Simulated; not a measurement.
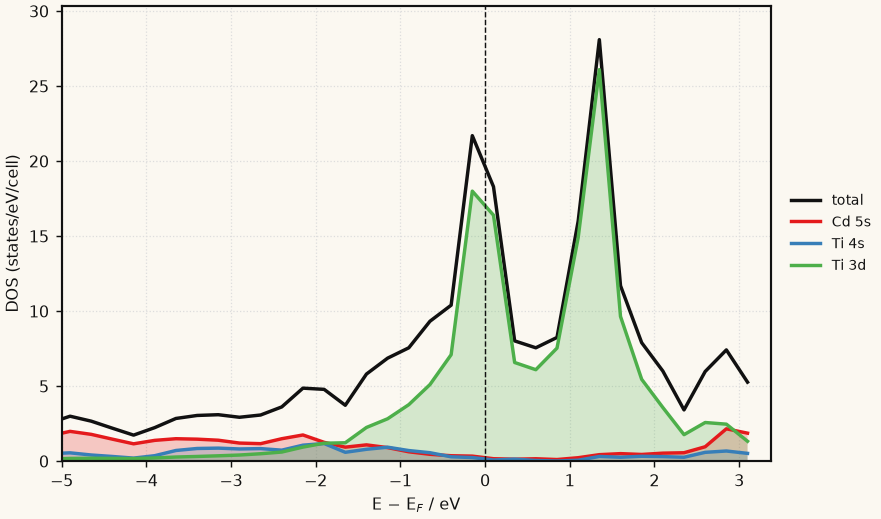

Density of states of TiCd2, space group P6_3/mmc (No. 194), 12 atoms in the cell, a structure borrowed from another compound. Method: DFT with PBE, PAW plane waves, no spin polarisation, 7×7×4 k mesh, 420 eV cutoff. Energies are counted from the Fermi level. The partial curves are projected on Löwdin-orthogonalised atomic shells.

It is a metal. The density of states at the Fermi level isn't well fixed here: it changes fast, and within 0.3 eV it runs from 10 to 22 per eV and cell. By projected weight, the states within 0.3 eV of the Fermi level are Ti 3d almost alone. Over the range shown, the centre of the Ti 3d weight lies 0.6 eV above the Fermi level, and about 30 % of the shell is filled. The tallest peak in the window is at 1.3 eV; by projected weight it is Ti 3d almost alone.

The structure was built from a prototype or by substitution, so it need not be a known phase. The run has no spin polarisation, and a density of states this high at the Fermi level may favour a magnetic state.

Time and hardware: the run behind this (12 atoms in its input) needed 1.8 min on one thread (processor not recorded). The program was a development build.
